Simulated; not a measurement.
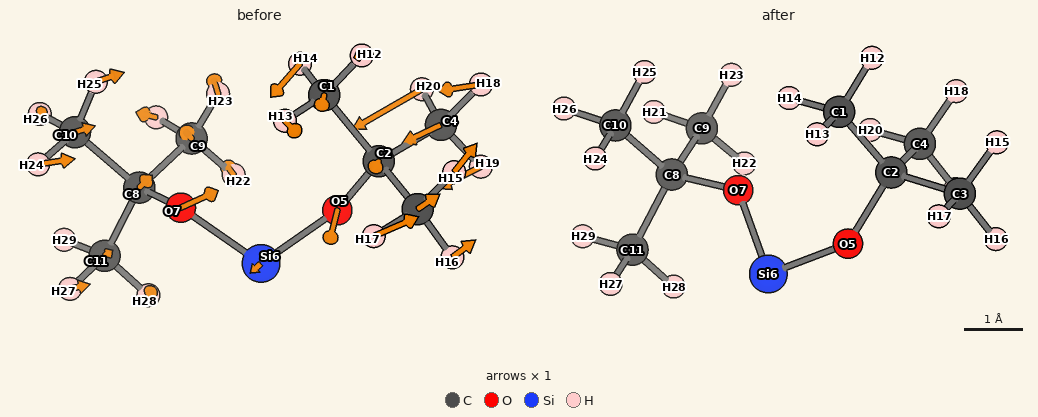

The structure of C$_{8}$H$_{18}$O$_{2}$Si (coarse preliminary run) before (left) and after (right) a relaxation, at one scale. The orange arrows give the displacements, at their true length.

The picture is a ball-and-stick view, seen at a tilt.

The start comes from a force field.

Method: RKS PBE-D4/def2-SVP.

The input:
```yaml
crystal:
  periodic: [false, false, false]
  atoms:
    - {symbol: C, position_ang: [0.012200, 0.557200, 2.174600]}
    - {symbol: C, position_ang: [-0.771000, 1.655900, 1.317300]}
    - {symbol: C, position_ang: [-0.260300, 3.068700, 1.601700]}
    - {symbol: C, position_ang: [-2.183700, 1.636600, 1.696200]}
    - {symbol: O, position_ang: [-0.742900, 1.354700, -0.104100]}
    - {symbol: Si, position_ang: [0.632800, 1.246900, -1.006300]}
    - {symbol: O, position_ang: [1.323700, -0.276600, -0.803300]}
    - {symbol: C, position_ang: [0.899200, -1.444200, -1.501600]}
    - {symbol: C, position_ang: [-0.599600, -1.803700, -1.151200]}
    - {symbol: C, position_ang: [1.753800, -2.585100, -0.915700]}
    - {symbol: C, position_ang: [1.090000, -1.364500, -2.989300]}
    - {symbol: H, position_ang: [-0.174400, 0.778200, 3.250700]}
    - {symbol: H, position_ang: [0.995400, 0.645100, 1.969300]}
    - {symbol: H, position_ang: [-0.410800, -0.395200, 1.934800]}
    - {symbol: H, position_ang: [-0.388900, 3.327700, 2.667600]}
    - {symbol: H, position_ang: [-0.710100, 3.849800, 1.000000]}
    - {symbol: H, position_ang: [0.859000, 3.165500, 1.416700]}
    - {symbol: H, position_ang: [-2.423300, 1.863500, 2.776600]}
    - {symbol: H, position_ang: [-2.824000, 2.343900, 1.117700]}
    - {symbol: H, position_ang: [-2.735300, 0.663200, 1.496200]}
    - {symbol: H, position_ang: [-0.891600, -2.792900, -1.623300]}
    - {symbol: H, position_ang: [-1.273800, -1.123100, -1.636200]}
    - {symbol: H, position_ang: [-0.766500, -1.812800, -0.153400]}
    - {symbol: H, position_ang: [2.809000, -2.354600, -1.124000]}
    - {symbol: H, position_ang: [1.670300, -2.695000, 0.157300]}
    - {symbol: H, position_ang: [1.505400, -3.520200, -1.392100]}
    - {symbol: H, position_ang: [2.132300, -1.093000, -3.188000]}
    - {symbol: H, position_ang: [0.471600, -0.595200, -3.448400]}
    - {symbol: H, position_ang: [0.921900, -2.328900, -3.519300]}
basis:
  gaussian: {orbitals: def2-SVP}
hamiltonian: {xc: pbe, dispersion: d4}
relax: {f_tol: 0.03, max_steps: 200}
```

Launched with:
```bash
dft run in.yaml --threads 4 --pin off --events-out ev --progress --plain --max-ram 66560MiB --backend cuda --devices 0, --max-vram 37GiB
```

### What changed between the two?

Over 19 geometry steps the energy falls by 153.3 kJ/mol. The largest force component goes from 4.4 to 0.022 eV/Å. The largest move after the best rigid fit is that of H20, 1.41 Å. By element the largest moves are H 1.41 Å, O 1.34 Å, C 0.78 Å, Si 0.27 Å. Among the contacts that change: C1–H13 1.008 → 1.109 Å, C2–C4 1.463 → 1.535 Å, C1–C2 1.599 → 1.535 Å, C8–C9 1.581 → 1.534 Å. Among the angles between lasting bonds that change: C2–O5–Si6 124.4° → 138.4°, H19–C4–H20 100.0° → 108.7°, O5–Si6–O7 109.6° → 101.2°. Among other motions, groups turn about C2–O5 by about 120°, Si6–O7 by about 100°, O5–Si6 by about 80°.

The run behind this (29 atoms in its input) took 47 s on one NVIDIA H100 GPU, with 4 threads of AMD EPYC 7R13. The host and GPU were shared with other jobs. The program was a development build.
